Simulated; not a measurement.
# Quasiparticle gap of SnO2 (2H monolayer), part 2 of 2

Aim: the quasiparticle gap of SnO2 (2H monolayer), starting from PBEsol.

PBEsol, then G0W0 on it, plane waves, PAW. Known limits of the many-body steps: not at the basis limit; coarse mesh for a sheet; no spin-orbit coupling.

So far. Step 3 (Bands along the symmetry lines): The gap is indirect, with the least direct gap 0.73 eV higher.

### 4. The quasiparticle correction

Now the one-shot GW correction: screening in the RPA, then the self-energy of the levels asked for. This step takes PAW set soft_1 files.

This step: G0W0 on PBEsol, plane waves, PAW; PAW set soft_1.

Contents of input.yaml:

```yaml
crystal:
  lattice:
    - [3.0633657874, 0.0, 0.0]
    - [-1.5316828937, 2.652952593, 0.0]
    - [0.0, 0.0, 28.1]
  atoms:
    - { symbol: Sn, position: [0.3333333333, 0.6666666667, 0.5] }
    - { symbol: O, position: [0.6666666667, 0.3333333333, 0.5434533073] }
    - { symbol: O, position: [0.6666666667, 0.3333333333, 0.4565466927] }
  periodic: [true, true, false]
kpoints:
  mp_grid: { grid: [6, 6, 1] }
hamiltonian:
  xc: pbesol
  pseudopotentials: { kind: paw, paw: { folder: soft_1 }, xc_functional: pbe }
scf:
  occupations: { method: fixed }
  convergence: { dr2_threshold: 1.0e-10 }
gw:
  n_empty_bands: 442
  ecut_chi: 90.0
  qp_bands: [v2, c2]
  qp_kpoints: band_edges
  screening: { model: contour_deformation }
```

The run is started by

```sh
$ dft run input.yaml --threads 8 --pin off --max-ram 17510MiB --backend cpu --events-out ev --progress --plain --runs-dir out
```

Numbers of over 12 decimals in the logs are rounded to 6 here.

What it wrote:

```text
[...]
Crystal: 3 atoms, lattice volume = 228.368 Å³
Basis set: ecut = 420 eV, 4437 PW (Γ)
Bands: 17, of which v1, the nominal top of the filled ones, is band 13 counted from 1 (12 counted from 0)
Symmetry: 12 space group operations
[...]
k-points: 7 of 36 (time reversal used)
[...]
SCF iter   1: F=—  HF=-7072.194421 eV  |F-HF|=—  |Δ(HF+E_count)|=         —  Δρ=5.88e-2  dr2=9.62e0  ethr=3.10e-3  ⟨swp⟩=7.1  Hψ=693  notcnv=0  defer=14
[...]
SCF iter  10: F=-7069.608111 eV  HF=-7069.608111 eV  |F-HF|=4.91e-11  |Δ(HF+E_count)|=  8.74e-10  Δρ=1.32e-7  dr2=3.65e-11  ethr=1.00e-12  ⟨swp⟩=12.4  Hψ=894  notcnv=0
SCF 1 converged in 10 iterations: F = -7069.608111 eV  dr2 = 3.65e-11
[...]
WARN: eigensolver did not converge (k=6): 2 band(s) unlocked after 6 eigensolves, warm-restarted (20 sweeps on the last) at ethr=1.02e-11 eV (storage-precision floor; scheduled 1.00e-12 eV) (lowest unlocked band 458, counted from 0; max residual 2.65e-4 eV among the unlocked bands, 2.65e-4 eV over every band; other slots of this pass that fall short are told together in one closing line; warning suppressed until the next SCF loop or pass starts)
G₀W₀ screening: q 1/7
[... further progress lines ...]
SCF converged after 10 iterations
Free energy (F): -7069.608111 eV
[...]
Internal energy: -7069.608111 eV  (E = F + TS)
E sigma→0 (E₀):  -7069.608111 eV
Fermi energy:    -8.508514 eV
[...]
--- Band table (eV; the first three rows and the last of 7) ---
  k-point 0: bands = [... 9 lower, -9.8868, -9.3308, -9.3308, -9.2342, -7.8173, -2.6898, -0.2674, -0.0614]
  k-point 1: bands = [... 9 lower, -10.2735, -10.2516, -9.3744, -9.0726, -6.5788, -1.4868, -0.0448, 0.3788]
  k-point 2: bands = [... 9 lower, -11.6996, -10.9351, -9.4596, -8.7465, -5.2440, -2.7528, 0.4127, 1.8748]
  k-point 6: bands = [... 9 lower, -11.9016, -11.6016, -10.5024, -8.5085, -3.6554, -3.5773, 1.4839, 2.0886]
--- G₀W₀: contour deformation, 7 samples at zero and on the imaginary axis and 3 off it, 36 q-points, 442 empty bands' worth ---
  eigenvalues of the whole cell's RPA ε∞ on this k-mesh (on a slab, of 1 + 4πα/V) = 1.1174, 1.9239, 1.9239; static W/v taken at q = 0 is 0.675404
  band pass: the eigensolver left bands unlocked in 1 slot; of largest residual, k=6: 1 band unlocked, the lowest band 459 (counted from 1), max residual 2.18e-4 eV over all its bands; `*` marks the rows of those k-points, and any row can be off: every row's sums read bands of every k-point
  gw.qp_kpoints: band_edges: 7 of 7 stored k-points solved, in 1 pass; an edge of the gap read off the rows below is read off those points alone
  `?` marks the rows in doubt; gw_qp.tsv's column doubts and the gw_qp event give each row's grounds
    ik  band        ε_KS         Σx   Σc(E_QP)       V_xc       Z   E_QP_lin       E_QP  E_QP is
     0    12     -9.3308   -25.6826     4.0828   -20.9151  0.7045   -10.0339   -10.0156  root
     0    13     -9.2342   -25.1374     4.8653   -19.4596  0.6872   -10.0798   -10.0467  root
     0    14     -7.8173   -14.2270    -1.8448   -17.1132  0.7445    -6.7449    -6.7758  root
     0    15     -2.6898    -8.3695    -3.8134   -13.2283  0.7992    -1.6150    -1.6443  root
     1    12     -9.3744   -25.7363     4.1045   -20.9359  0.7047   -10.0898   -10.0703  root
     1    13     -9.0726   -25.3725     4.8440   -19.7213  0.6885    -9.9108    -9.8798  root
     1    14     -6.5788   -15.1544    -2.2493   -18.5953  0.7432    -5.3274    -5.3872  root
     1    15     -1.4868    -8.9260    -3.9400   -13.9888  0.7906    -0.3024    -0.3640  root
     2    12     -9.4596   -25.8341     4.1411   -20.9781  0.7041   -10.1959   -10.1745  root
     2    13     -8.7465   -25.9609     4.8107   -20.3669  0.6918    -9.5570    -9.5298  root
     2    14     -5.2440   -14.3502    -3.1517   -18.8147  0.7455    -3.8386    -3.9312  root
     2    15     -2.7528   -10.8410    -4.2996   -16.4183  0.7570    -1.3860    -1.4752  root
     3    12     -9.5011   -25.8775     4.1548   -20.9989  0.7040   -10.2470   -10.2251  root
     3    13     -8.5769   -26.2781     4.7918   -20.7185  0.6932    -9.3702    -9.3447  root
     3    14     -4.5717   -12.6169    -3.7515   -17.6711  0.7692    -3.1774    -3.2690  root
     3    15     -4.0224   -12.8841    -3.6321   -17.8374  0.7476    -2.6040    -2.7012  root
     4    12     -9.6138   -25.5870     4.1752   -20.6825  0.7027   -10.3668   -10.3431  root
     4    13     -8.8232   -25.8370     4.8093   -20.2391  0.6914    -9.6401    -9.6119  root
     4    14     -5.3725   -15.1747    -2.9328   -19.4353  0.7371    -3.9477    -4.0448  root
     4    15     -1.7235   -10.9249    -4.6620   -16.8970  0.7497    -0.2976    -0.4134  root ?
     5    12     -9.9355   -25.3639     4.2235   -20.3737  0.6992   -10.7285   -10.7022  root
     5    13     -8.5823   -26.2828     4.7992   -20.7140  0.6932    -9.3776    -9.3519  root
     5    14     -4.3433   -14.3836    -3.5306   -19.3111  0.7431    -2.8266    -2.9464  root ?
     5    15     -3.2954   -12.4026    -4.0337   -17.7767  0.7528    -1.8448    -1.9551  root ?
     6    12    -10.5024   -24.8897     4.3360   -19.7317  0.7060   -11.3693   -11.3244  root *
     6    13     -8.5085   -26.4270     4.8016   -20.8618  0.6936    -9.2970    -9.2721  root *
     6    14     -3.6554   -12.0263    -3.7674   -17.0836  0.7511    -2.2738    -2.3654  root *
     6    15     -3.5773   -15.3186    -3.9555   -20.8137  0.7392    -1.8690    -2.0377  root * ?
```

Wall time 1.8 min (8 threads of Arm Neoverse V2, shared host); peak memory 5.5 GiB; 13 min of CPU time.

This step gave:

```
bands summed                                 : 455
plane waves in the screening matrix          : 457
q-points in the mesh                         : 36
G0W0 gap on the mesh                         : 2.496 eV
k of the valence top                         : 0.3333, 0.3333, 0
k of the conduction bottom                   : 0, 0, 0
starting gap on the mesh                     : 0.6913 eV
Z at the valence top                         : 0.6936
Z at the conduction bottom                   : 0.7445
least direct G0W0 gap on the computed points : 3.240 eV
```

The gap on the mesh goes from 0.69 eV to 2.50 eV, a correction of +1.80 eV. Between the two edge states, bare exchange in place of the xc potential would open the gap by 8.45 eV, and correlation takes back 6.65 eV.

Limits: finite bands, cutoff and mesh; coarse mesh for a sheet; no spin-orbit coupling. v1 is the top filled band, c1 the lowest empty one. The levels before and after the correction (eV, zero at the valence-band top of each column):

|  | conduction bottom | valence top |
| --- | --- | --- |
| Kohn-Sham | 0.69 | 0.00 |
| G0W0 | 2.50 | 0.00 |

|  | level | occupation | energy (eV) |
| --- | --- | --- | --- |
| Kohn-Sham | Γ v2 | 2 | -0.822 |
| Kohn-Sham | Γ v1 | 2 | -0.726 |
| Kohn-Sham | Γ c1 | 0 | 0.691 |
| Kohn-Sham | Γ c2 | 0 | 5.819 |
| Kohn-Sham | (0.333 0.333 0) v2 | 2 | -1.994 |
| Kohn-Sham | (0.333 0.333 0) v1 | 2 | 0.000 |
| Kohn-Sham | (0.333 0.333 0) c1 | 0 | 4.853 |
| Kohn-Sham | (0.333 0.333 0) c2 | 0 | 4.931 |
| G0W0 | Γ v2 | 2 | -0.743 |
| G0W0 | Γ v1 | 2 | -0.775 |
| G0W0 | Γ c1 | 0 | 2.496 |
| G0W0 | Γ c2 | 0 | 7.628 |
| G0W0 | (0.333 0.333 0) v2 | 2 | -2.052 |
| G0W0 | (0.333 0.333 0) v1 | 2 | 0.000 |
| G0W0 | (0.333 0.333 0) c1 | 0 | 6.907 |
| G0W0 | (0.333 0.333 0) c2 | 0 | 7.234 |

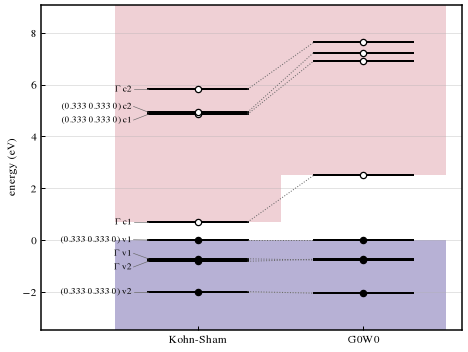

Levels before and after the correction. Shaded: valence and conduction bands. Filled marks are occupied levels, open marks empty ones.

How the two edges are built up, in eV (the quasiparticle level is the starting level plus Σx plus Σc less Vxc):

| run | edge | start | Σx | Σc | Vxc | Z | QP |
| --- | --- | --- | --- | --- | --- | --- | --- |
| G0W0 | valence top | -8.51 | -26.43 | 4.80 | -20.86 | 0.69 | -9.27 |
| G0W0 | conduction bottom | -7.82 | -14.23 | -1.84 | -17.11 | 0.74 | -6.78 |

### 5. What spin-orbit coupling does to the gap

The many-body steps leave out spin-orbit coupling, so its effect is taken from a two-component run, with twice the bands.

This step: DFT, PBEsol with spin-orbit coupling, plane waves, PAW; PAW set soft_1.

Contents of input.yaml:

```yaml
crystal:
  lattice:
    - [3.0633657874, 0.0, 0.0]
    - [-1.5316828937, 2.652952593, 0.0]
    - [0.0, 0.0, 28.1]
  atoms:
    - { symbol: Sn, position: [0.3333333333, 0.6666666667, 0.5] }
    - { symbol: O, position: [0.6666666667, 0.3333333333, 0.5434533073] }
    - { symbol: O, position: [0.6666666667, 0.3333333333, 0.4565466927] }
  periodic: [true, true, false]
kpoints:
  mp_grid: { grid: [9, 9, 1] }
  band_path:
    path:
      - [0, 0, 0]
      - [0.5, 0, 0]
      - [0.3333333333333, 0.3333333333333, 0]
      - [0, 0, 0]
    npoints: 10
hamiltonian:
  xc: pbesol
  pseudopotentials: { kind: paw_fr, paw: { folder: soft_1 }, xc_functional: pbe }
scf:
  occupations: { method: fermi_dirac, width: 0.02 }
  n_extra_bands: 10
magnetization:
  noncollinear: true
  spin_orbit: true
output:
  eigenvalues: true
  forces: true
  stress: true
```

What it wrote:

```text
[...]
non-collinear run that drives no moment, with spin-orbit: no starting moment large enough to seed its density (crystal.atoms[].spin), no starting occupations that ask for one, no magnetisation constraint and no magnetic field, so the semilocal B_xc is pinned to zero
Crystal: 3 atoms, lattice volume = 228.368 Å³
Basis set: ecut = 420 eV, 4437 PW (Γ), exchange–correlation on 48×48×384 points (8 copies of the dense FFT grid, shifted against one another)
Bands: 36, of which v1, the nominal top of the filled ones, is band 26 counted from 1 (25 counted from 0)
Symmetry: 12 space group operations + 12 with time reversal
[...]
k-points: 12 of 81 (time reversal used)
Projection manifold: j_resolved (fully-relativistic pseudo-atomic orbitals)
[...]
SCF iter   1: F=—  HF=-7074.268833 eV  |F-HF|=—  |Δ(HF+E_count)|=         —  Δρ=5.87e-2  dr2=9.61e0  dr2_m=0.00e0 (ungated)  ethr=3.10e-3  |M|=0.00e0 ∫|m|=0.00e0 μB  |m|>n=0.0e0 m-floor=0.0e0 τ_xc=0.0e0  β_m=0.30  ⟨swp⟩=19.1  Hψ=4408  notcnv=0
[...]
SCF iter   8: F=-7071.694602 eV  HF=-7071.694602 eV  |F-HF|=1.79e-9  |Δ(HF+E_count)|=   3.13e-8  Δρ=2.90e-6  dr2=1.06e-8  dr2_m=0.00e0 (ungated)  ethr=3.85e-10  |M|=0.00e0 ∫|m|=0.00e0 μB  |m|>n=0.0e0 m-floor=0.0e0 τ_xc=0.0e0  ⟨swp⟩=28.9  Hψ=4193  notcnv=0
SCF 1 converged in 8 iterations: F = -7071.694602 eV  dr2 = 1.06e-8
[...]
SCF converged after 8 iterations
Magnetization: |M| = 0.0000 μB,  M = (+0.0000, +0.0000, +0.0000) μB
Absolute magnetization: 0.0000 μB (∫|m|)
  site 0: m = (+0.0000, +0.0000, +0.0000) μB, |m| = 0.0000 μB  (R = 0.89 Å)
  site 1: m = (+0.0000, +0.0000, +0.0000) μB, |m| = 0.0000 μB  (R = 0.89 Å)
  site 2: m = (+0.0000, +0.0000, +0.0000) μB, |m| = 0.0000 μB  (R = 0.89 Å)
Free energy (F): -7071.694602 eV
[...]
Internal energy: -7071.694602 eV  (E = F + TS)
E sigma→0 (E₀):  -7071.694602 eV
Fermi energy:    -8.147174 eV
[...]
--- Forces (eV/Å), atoms counted from 1 ---
  atom   1  Sn    -0.00000000     0.00000000     0.00000000
  atom   2  O      0.00000000    -0.00000000    -0.00051270
  atom   3  O      0.00000000    -0.00000000     0.00051270
  max |Σ_I F_I| component: 3.70e-17 eV/Å
--- 2D stress c σ (N/m, compression-positive) ---
        0.007689       0.000000       0.000000
        0.000000       0.007689       0.000000
        0.000000       0.000000       0.000000
  P = ½ c Tr σ = 0.0077 N/m
--- Band table (eV; the first three rows and the last of 12) ---
  k-point 0: bands = [... 22 lower, -9.3183, -9.3183, -9.2356, -9.2356, -7.8146, -7.8146, -2.7206, -2.7206, ... 6 higher]
  k-point 1: bands = [... 22 lower, -9.3537, -9.3537, -9.1591, -9.1591, -7.1200, -7.1200, -2.1286, -2.1286, ... 6 higher]
  k-point 2: bands = [... 22 lower, -9.4051, -9.4051, -8.9704, -8.9704, -6.0618, -6.0618, -1.1446, -1.1446, ... 6 higher]
  k-point 11: bands = [... 22 lower, -10.5064, -10.4997, -8.5134, -8.5086, -3.7330, -3.5902, -3.5830, -3.5647, ... 6 higher]
  ° read free of the cell's end (the report's vacuum.weakly_bound_levels)
```

Elapsed: 9.7 s, on 8 threads; peak memory 1.4 GiB; 73 s of CPU time.

This step gave:

- filled bands: 26
- gap: 0.6940 eV
- valence top at: K
- conduction bottom at: Γ
- least direct gap: 1.421 eV
- cell height: 28.10 Å
- thickness between outer atoms: 2.442 Å
- ionisation potential (top face): 8.509 eV
- electron affinity (top face): 7.815 eV

The gap is that of PBEsol.

With spin-orbit coupling the PBEsol gap goes from 0.692 eV to 0.694 eV, a change of +0.002 eV, read at the same corners and edge points and on the mesh. Added to the G0W0 gap, 2.496 eV, it gives 2.498 eV.

### 6. Outcome

```yaml
pbesol_gap: 0.69 eV, indirect
g0w0_gap_on_the_mesh: 2.50 eV, from k = (0.333, 0.333, 0.000) to k = Γ
with_the_spin_orbit_change: 2.50 eV
gw_settings: 6×6×1 mesh, 442 empty bands, screening to 90 eV, PAW set soft_1 files
known_limits: not at the basis limit; coarse mesh for a sheet
```

In words: G0W0 changes the gap by +1.80 eV, from 0.69 eV to 2.50 eV on the mesh: the valence edge shifts by −0.76 eV and the conduction edge by +1.04 eV on the run's own scale; in a sheet such absolute shifts are far from their band limit. Z is 0.69 and 0.74 at the edges. The GW step took 1.8 min, about 61 times the 1.7 s of the PBEsol step. Bands and cutoff are finite, so the gap is not at the basis limit. The miss can reach some tenths of an eV and take either sign; the mesh is an error of its own. The mesh in the plane is coarse for a sheet; gap and any exciton binding can still move on denser ones.

[Paths, hosts, dates, memory and timing lines, banners, echoed tables and standing remarks are left out of the program output.]

[Logs are printed without paths, hosts, clocks, repeated set-up lines and the standing remarks that a program may print on its own settings, such as how far it seeks lower states.]

[Runs of the session that timed out or met a known fault of the program may be left out.]

[Cells called generated may have been cut or substituted from an entry of the Crystallography Open Database or the Materials Project.]

[Hosts, paths, dates, database ids (printed as entryN), source tags and the programs' standing remarks are cut or masked in the printed files.]
